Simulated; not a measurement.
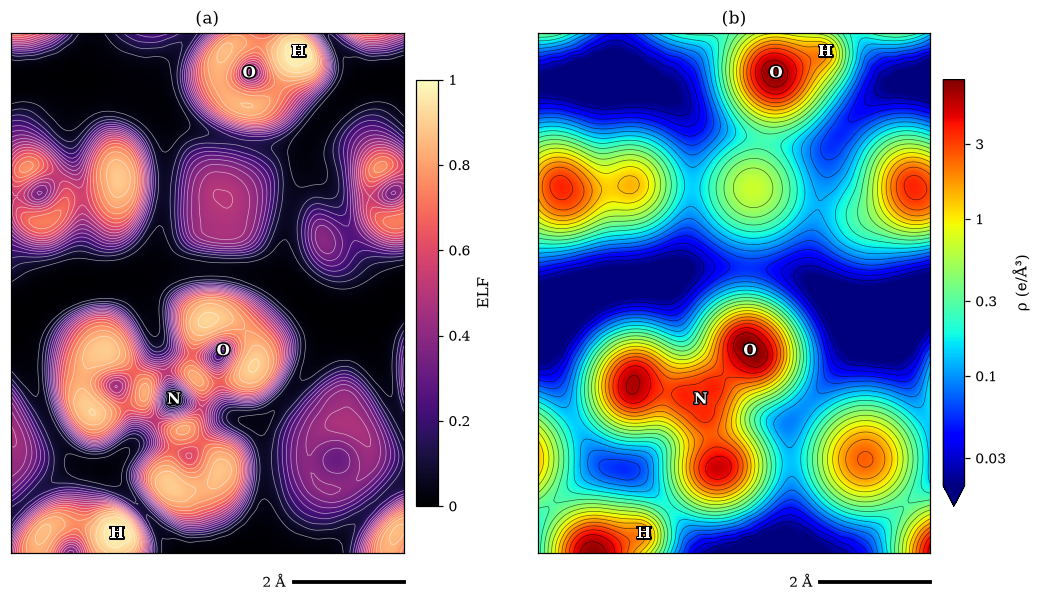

HPbNO4. (a) ELF; (b) valence pseudo-density on the (011̄) plane of the conventional cell.

Space group P2₁; a generated structure, not necessarily the stable one; not relaxed (largest force 0.7 eV/Å); computed pressure about −3 GPa in this cell.

Computed with an electronic-structure code, Kohn-Sham DFT of a periodic cell, r2SCAN, spin-orbit coupling, built-in PAW.

The calculation's input:

```
crystal:
  lattice:
    - [6.43453, 0.0, 0.00872]
    - [0.0, 4.11089, 0.0]
    - [-3.14884, 0.0, 7.72026]
  atoms:
    - { symbol: H, position: [0.29356, 0.09662, 0.51195] }
    - { symbol: H, position: [0.70644, 0.59662, 0.48805] }
    - { symbol: Pb, position: [0.98504, 0.60505, 0.29264] }
    - { symbol: Pb, position: [0.01496, 0.10504, 0.70736] }
    - { symbol: "N", position: [0.5923, 0.36587, 0.7929] }
    - { symbol: "N", position: [0.4077, 0.86587, 0.2071] }
    - { symbol: O, position: [0.12824, 0.09198, 0.45672] }
    - { symbol: O, position: [0.41419, 0.4619, 0.80564] }
    - { symbol: O, position: [0.78042, 0.46544, 0.89401] }
    - { symbol: O, position: [0.58396, 0.16262, 0.67325] }
    - { symbol: O, position: [0.87176, 0.59198, 0.54328] }
    - { symbol: O, position: [0.58581, 0.9619, 0.19436] }
    - { symbol: O, position: [0.21958, 0.96544, 0.10599] }
    - { symbol: O, position: [0.41604, 0.66262, 0.32675] }
hamiltonian:
  xc: r2scan
  pseudopotentials: { kind: paw_fr }
magnetization:
  noncollinear: true
  spin_orbit: true
kpoints:
  mp_grid: { grid: [4, 5, 3] }
  band_path:
    path:
      - [[0.0, 0.0, 0.0], [0.0, 0.0, 0.5], [-0.4133157455, 0.0, 0.7015902471], [-0.5, 0.0, 0.5], [-0.5, 0.5, 0.5], [-0.5866842545, 0.5, 0.2984097529], [-0.5, 0.5, 0.0], [-0.5, 0.0, 0.0], [-0.5866842545, 0.0, 0.2984097529]]
      - [[-0.4133157455, 0.5, 0.7015902471], [0.0, 0.5, 0.5], [0.0, 0.5, 0.0]]
      - [[0.0, 0.0, 0.5], [0.0, 0.5, 0.5]]
    npoints: 10
scf:
  occupations: { method: fermi_dirac, width: 0.05 }
  n_extra_bands: 35
output:
  forces: true
  stress: true
  eigenvalues: true
  fatbands: true
  write_density: true
  write_potential: true
  elf: true
  volumetric_format: npy
```

Run with:

```sh
dft run input.yaml --threads 8 --pin off --max-ram 20480MiB --backend cpu --events-out ev --progress --plain --runs-dir out
```

Below, planes, directions and counts refer to the conventional cell (a = 6.43 Å, b = 4.11 Å, c = 8.34 Å, α = 90.00°, β = 112.11°, γ = 90.00°).

> Interpret the plot.

- The plane passes through H, N and O nuclei.
- Atoms just off the plane (Pb, 0.7 Å away, N, 0.3 Å away and O, 0.3 Å away) can leave unmarked features too.
- O–H (0.99 Å): the density is about 3.7 e/Å³ at the midpoint; the ELF climbs to about 1 towards the hydrogen, as it does in any bond to H (an ordinary covalent bond to hydrogen).
- N–O (1.26 Å): ρ at the midpoint is about 3.2 e/Å³; the ELF peaks at about 0.85 between the atoms (inside overlapping PAW spheres, so only a guide): localised, covalent bonding.
- Between the atoms the lowest density in this plane is 0.005 e/Å³.
- The ELF also peaks beside O, away from the bonds: lone-pair regions.

The r2SCAN band structure with spin-orbit coupling behind this (14 atoms in its input) took 1.7 min of wall time on 8 threads of AMD EPYC 9R45 (Zen 5), with a peak memory of 6.3 GiB. The host was shared, and the program was a development build.
